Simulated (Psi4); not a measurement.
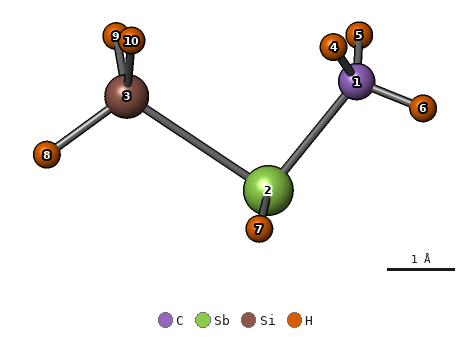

Figure 1. The structure (ball-and-stick view, seen at a tilt; atoms are numbered from 1 in the order of the input). Sticks mark near contacts. Bond lengths as drawn: C–H 1.09 Å, C–Sb 2.17 Å, H–Sb 1.71 Å, H–Si 1.49 Å and Sb–Si 2.57 Å.

CH7SbSi: single-point calculation

CH7SbSi, SMILES [CH3][SbH][SiH3], computed with wB97M-V/def2-TZVPP, RKS, core potentials def2 (Psi4 1.11).

The geometry was optimised with PBE0/def2-TZVP.

### Input (ch7sbsi.in)
```
memory 4400 mb

molecule geom {
  0 1
  C
  Sb 1 r2
  Si 2 r3 1 a3
  H 1 r4 2 a4 3 d4
  H 1 r5 4 a5 2 d5
  H 1 r6 4 a6 5 d6
  H 2 r7 1 a7 4 d7
  H 3 r8 2 a8 7 d8
  H 3 r9 8 a9 2 d9
  H 3 r10 8 a10 9 d10

  r2 = 2.168929
  r3 = 2.57092
  a3 = 93.61483
  r4 = 1.088169
  a4 = 111.12065
  d4 = 46.1051
  r5 = 1.089882
  a5 = 109.73111
  d5 = 119.99573
  r6 = 1.08953
  a6 = 109.81299
  d6 = 119.77258
  r7 = 1.711983
  a7 = 94.35209
  d7 = -44.70032
  r8 = 1.487458
  a8 = 110.42573
  d8 = -70.3227
  r9 = 1.488565
  a9 = 108.36689
  d9 = 119.53518
  r10 = 1.488682
  a10 = 108.99915
  d10 = 117.6436
  units angstrom
  symmetry c1
}

set basis def2-TZVPP
set scf_type df
set dft_radial_points 99
set dft_spherical_points 590
set dft_vv10_postscf true

e_tot = energy("wb97m-v")
```

Machine: 2 threads of AMD EPYC (Zen 3), 32 GiB of memory available, shared host.

Run as:
```bash
psi4 -i ch7sbsi.in -o ch7sbsi.out -n 2
```

### Log
```
Psi4 1.11 release

   => Loading Basis Set <=

    Name: DEF2-TZVPP
    Role: ORBITAL
    Keyword: BASIS

    !!!  WARNING: ECP capability is in beta. Please check occupations closely.  !!!

         ---------------------------------------------------------
                                   SCF
                              RKS Reference
                        2 Threads,   4196 MiB Core
         ---------------------------------------------------------

  ==> Geometry <==

    Molecular point group: c1
    Full point group: C1

    Geometry (in Angstrom), charge = 0, multiplicity = 1:

       Center              X                  Y                   Z               Mass
    ------------   -----------------  -----------------  -----------------  -----------------
         C            0.009761451369     0.482633111050    -1.999687903166    12.000000000000
         SB           0.009761451369     0.482633111050     0.169241096834   120.903812000000
         SI           0.009761451369    -2.083171896504     0.331334618008    27.976926534650
         H           -0.721710914907    -0.221153080798    -2.391791137146     1.007825032230
         H            1.006296104334     0.208488854090    -2.345529464780     1.007825032230
         H           -0.222021279451     1.488613179328    -2.348050485574     1.007825032230
         H           -1.697116481687     0.506628668782     0.299155403763     1.007825032230
         H           -0.357659470785    -2.516473440416     1.706028380187     1.007825032230
         H            1.375372111134    -2.592224742887     0.028351970399     1.007825032230
         H           -0.941396325169    -2.691390375987    -0.638996903931     1.007825032230

  Running in c1 symmetry.

  Rotational constants: A =      0.22338  B =      0.08890  C =      0.06737 [cm^-1]
  Rotational constants: A =   6696.90474  B =   2665.01054  C =   2019.57368 [MHz]
  Nuclear repulsion =  183.003675348863624

  Charge       = 0
  Multiplicity = 1
  Electrons    = 50
  Nalpha       = 25
  Nbeta        = 25

  ==> Algorithm <==

  SCF Algorithm Type is DF.
  DIIS enabled.
  MOM disabled.
  Fractional occupation disabled.
  Guess Type is SAD.
  Energy threshold   = 1.00e-06
  Density threshold  = 1.00e-06
  Integral threshold = 1.00e-12

  ==> Primary Basis <==

  Basis Set: DEF2-TZVPP
    Blend: DEF2-TZVPP
    Number of shells: 83
    Number of basis functions: 221
    Number of Cartesian functions: 248
    Spherical Harmonics?: true
    Max angular momentum: 3

  Core potential: DEF2-TZVPP
    Number of shells: 4
    Number of ECP primitives: 18
    Number of ECP core electrons: 28
    Max angular momentum: 3

  ==> DFT Potential <==

   => LibXC <=

    Version 7.1.2

   => Composite Functional: WB97M-V <=

    wB97M-V Hyb-GGA Exchange-Correlation Functional

    Deriv               =              1
    GGA                 =           TRUE
    Meta                =           TRUE

    Exchange Hybrid     =           TRUE
    MP2 Hybrid          =          FALSE

   => Exchange-Correlation Functionals <=

    1.0000   wB97M-V exchange-correlation functional

   => Exact (HF) Exchange <=

    0.8500            HF,LR [omega = 0.3000]
    0.1500               HF

   => LibXC Density Thresholds  <==

    XC_HYB_MGGA_XC_WB97M_V:  1.00E-13

   => VV10 Non-Local Parameters <=

    VV10 B              =     6.0000E+00
    VV10 C              =     1.0000E-02

   => Molecular Quadrature <=

    Radial Scheme          =       TREUTLER
    Pruning Scheme         =           NONE
    Nuclear Scheme         =       TREUTLER

    Blocking Scheme        =         OCTREE
    BS radius alpha        =              1
    Pruning alpha          =              1
    Radial Points          =             99
    Spherical Points       =            590
    Total Points           =         552929
    Total Blocks           =           3895
    Max Points             =            256
    Max Functions          =            218
    Weights Tolerance      =       1.00E-15

   => Loading Basis Set <=

    Name: (DEF2-TZVPP AUX)
    Role: JKFIT
    Keyword: DF_BASIS_SCF

  ==> Integral Setup <==

  DFHelper Memory: AOs need 0.574 GiB; user supplied 0.574 GiB.
  SCF_SUBTYPE=INCORE selected. In-core MEM_DF algorithm will be used.
  Using in-core AOs.

  ==> MemDFJK: Density-Fitted J/K Matrices <==

    J tasked:                   Yes
    K tasked:                   Yes
    wK tasked:                  Yes
    Omega:                3.000E-01
    Memory [MiB]:               588
    Algorithm:                 Core
    Schwarz Cutoff:           1E-12
    Mask sparsity (%):       6.3021
    Fitting Condition:        1E-10

   => Auxiliary Basis Set <=

  Basis Set: (DEF2-TZVPP AUX)
    Blend: DEF2-UNIVERSAL-JKFIT
    Number of shells: 151
    Number of basis functions: 547
    Number of Cartesian functions: 693
    Spherical Harmonics?: true
    Max angular momentum: 5

  Cached 33.4% of DFT collocation blocks in 1.948 [GiB].

  Minimum eigenvalue in the overlap matrix is 4.9996346748E-04.
  Reciprocal condition number of the overlap matrix is 6.8338392576E-05.
    Using symmetric orthogonalization.

  ==> Pre-Iterations <==

  SCF Guess: Superposition of Atomic Densities via on-the-fly atomic UHF (no occupation information).

   -------------------------
    Irrep   Nso     Nmo
   -------------------------
     A        221     221
   -------------------------
    Total     221     221
   -------------------------

  VV10: post-SCF option active

  ==> Iterations <==

                           Total Energy        Delta E     RMS |[F,P]|

   @DF-RKS iter SAD:  -570.16174950933680   -5.70162e+02   0.00000e+00
   @DF-RKS iter   1:  -571.82616490876046   -1.66442e+00   3.86157e-03 DIIS/ADIIS
   @DF-RKS iter   2:  -571.98542848175225   -1.59264e-01   3.06238e-03 DIIS/ADIIS
   @DF-RKS iter   3:  -572.16565118056405   -1.80223e-01   3.12092e-04 DIIS/ADIIS
   @DF-RKS iter   4:  -572.16769605181207   -2.04487e-03   1.33029e-04 DIIS/ADIIS
   @DF-RKS iter   5:  -572.16813202553692   -4.35974e-04   2.36078e-05 DIIS
   @DF-RKS iter   6:  -572.16816483153946   -3.28060e-05   8.57438e-06 DIIS
   @DF-RKS iter   7:  -572.16816850764167   -3.67610e-06   2.04286e-06 DIIS
   @DF-RKS iter   8:  -572.16816882147418   -3.13833e-07   6.93786e-07 DIIS
  Energy and wave function converged.

  ==> Computing Non-Self-Consistent VV10 Energy Correction <==

  ==> Post-Iterations <==

   Electrons on quadrature grid:
      Ntotal   =   50.0000023937 ; deviation = 2.394e-06

    Orbital Energies [Eh]
    ---------------------

    Doubly Occupied:

       1A    -66.407897     2A    -10.348033     3A     -5.862990
       4A     -5.443922     5A     -4.079431     6A     -4.078871
       7A     -4.074241     8A     -3.757731     9A     -3.757054
      10A     -3.756998    11A     -1.411283    12A     -1.410606
      13A     -1.407098    14A     -1.406215    15A     -1.404112
      16A     -0.823792    17A     -0.684932    18A     -0.617298
      19A     -0.519393    20A     -0.517505    21A     -0.451723
      22A     -0.449061    23A     -0.409638    24A     -0.374863
      25A     -0.328014

    Virtual:

      26A      0.039175    27A      0.051965    28A      0.073468
      29A      0.098261    30A      0.104608    31A      0.119675
      32A      0.141841    33A      0.148189    34A      0.167234
      35A      0.175672    36A      0.192995    37A      0.205689
      38A      0.226192    39A      0.232580    40A      0.235191
      41A      0.244632    42A      0.259756    43A      0.270494
      44A      0.294408    45A      0.332342    46A      0.333894
      47A      0.348372    48A      0.367017    49A      0.380233
      50A      0.412648    51A      0.417604    52A      0.426884
      53A      0.444066    54A      0.467733    55A      0.499429
      56A      0.506903    57A      0.530837    58A      0.558439
      59A      0.560566    60A      0.593346    61A      0.609284
      62A      0.622720    63A      0.671709    64A      0.688621
      65A      0.736125    66A      0.751152    67A      0.767614
      68A      0.795972    69A      0.807814    70A      0.820038
      71A      0.835413    72A      0.895667    73A      0.901853
      74A      0.919053    75A      0.932268    76A      0.945900
      77A      0.964834    78A      0.982322    79A      0.987249
      80A      1.007531    81A      1.026572    82A      1.042059
      83A      1.050024    84A      1.064098    85A      1.070450
      86A      1.076868    87A      1.110564    88A      1.127636
      89A      1.168332    90A      1.186439    91A      1.209559
      92A      1.225664    93A      1.247307    94A      1.253375
      95A      1.265967    96A      1.276544    97A      1.294574
      98A      1.316186    99A      1.320811   100A      1.345091
     101A      1.367548   102A      1.382680   103A      1.416310
     104A      1.421286   105A      1.453135   106A      1.470671
     107A      1.480632   108A      1.482799   109A      1.500886
     110A      1.527155   111A      1.536806   112A      1.540194
     113A      1.570999   114A      1.587887   115A      1.615860
     116A      1.642081   117A      1.669027   118A      1.684641
     119A      1.709158   120A      1.914425   121A      1.948742
     122A      1.970063   123A      2.289275   124A      2.480336
     125A      2.548868   126A      2.565335   127A      2.568291
     128A      2.583426   129A      2.601305   130A      2.610847
     131A      2.648131   132A      2.673141   133A      2.701414
     134A      2.728206   135A      2.774523   136A      2.786472
     137A      2.812885   138A      2.855562   139A      2.872596
     140A      2.940373   141A      2.963909   142A      2.992759
     143A      3.009620   144A      3.151759   145A      3.163956
     146A      3.185790   147A      3.235398   148A      3.238023
     149A      3.306794   150A      3.327529   151A      3.348147
     152A      3.355826   153A      3.361736   154A      3.375055
     155A      3.378243   156A      3.422938   157A      3.440700
     158A      3.483083   159A      3.484881   160A      3.498900
     161A      3.507796   162A      3.543476   163A      3.561376
     164A      3.567003   165A      3.600658   166A      3.610338
     167A      3.651497   168A      3.687167   169A      3.695677
     170A      3.754161   171A      3.779470   172A      3.788453
     173A      3.847091   174A      3.861808   175A      3.877405
     176A      3.908657   177A      3.939049   178A      3.946550
     179A      3.973991   180A      3.988509   181A      4.027331
     182A      4.033746   183A      4.039665   184A      4.082939
     185A      4.124196   186A      4.142263   187A      4.166367
     188A      4.169983   189A      4.190343   190A      4.311445
     191A      4.430933   192A      4.540354   193A      4.544631
     194A      4.549120   195A      4.581696   196A      4.588201
     197A      4.621030   198A      4.722778   199A      4.733761
     200A      4.793873   201A      5.071748   202A      5.079497
     203A      5.139570   204A      5.176690   205A      5.205789
     206A      5.288837   207A      5.314756   208A      5.333621
     209A      5.350333   210A      5.565948   211A      5.573410
     212A      6.613300   213A      6.831206   214A      6.839452
     215A     12.047480   216A     23.662034   217A     39.515676
     218A     39.576517   219A     39.633480   220A     40.606532
     221A    113.052121

    Final Occupation by Irrep:
              A
    DOCC [    25 ]
    NA   [    25 ]
    NB   [    25 ]

  @DF-RKS Final Energy:  -571.97376536729189

   => Energetics <=

    Nuclear Repulsion Energy =            183.0036753488636236
    One-Electron Energy =               -1241.3350652653559791
    Two-Electron Energy =                 520.9549397287250940
    DFT Exchange-Correlation Energy =     -34.7915538287723578
    Empirical Dispersion Energy =           0.0000000000000000
    VV10 Nonlocal Energy =                  0.1942386492477373
    Total Energy =                       -571.9737653672918896

Computation Completed

Properties will be evaluated at   0.000000,   0.000000,   0.000000 [a0]

Properties computed using the SCF density matrix

 Multipole Moments:

 ------------------------------------------------------------------------------------
     Multipole            Electronic (a.u.)      Nuclear  (a.u.)        Total (a.u.)
 ------------------------------------------------------------------------------------

 L = 1.  Multiply by 2.5417464519 to convert [e a0] to [Debye]
 Dipole X            :          2.2106552           -2.1514416            0.0592136
 Dipole Y            :         39.7756336          -39.6569558            0.1186778
 Dipole Z            :         17.0541295          -17.3056012           -0.2514717
 Magnitude           :                                                    0.2843039

 ------------------------------------------------------------------------------------

	total time  =         55 seconds =       0.92 minutes

    Psi4 run time: 0:00:55.69
```

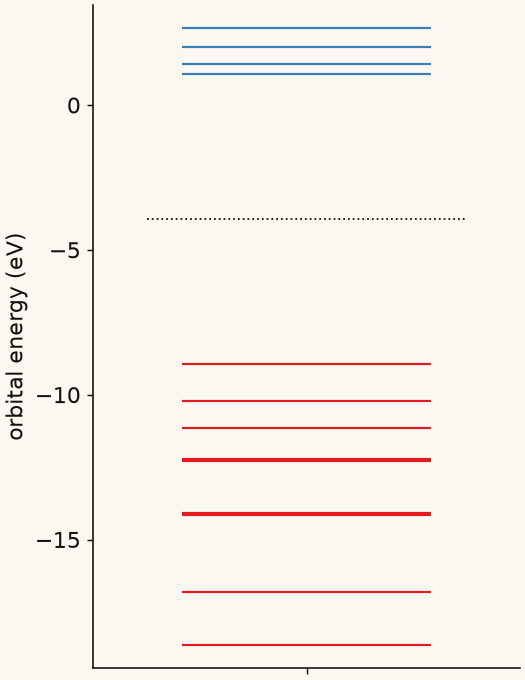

Figure 2. Orbital energies near the frontier; the dotted line parts filled from empty levels, and levels within 0.02 eV of each other stand side by side. Highest filled −8.93 eV, lowest empty 1.07 eV, 10.00 eV apart.

### Summary

```csv
quantity,value
outcome,converged
total energy,−571.973765 hartree
basis functions,221
HOMO,−8.93 eV
LUMO,1.07 eV
dipole moment,0.72 D
wall time,57 s (CPU time 3.4 min)
peak memory,2.9 GiB
```
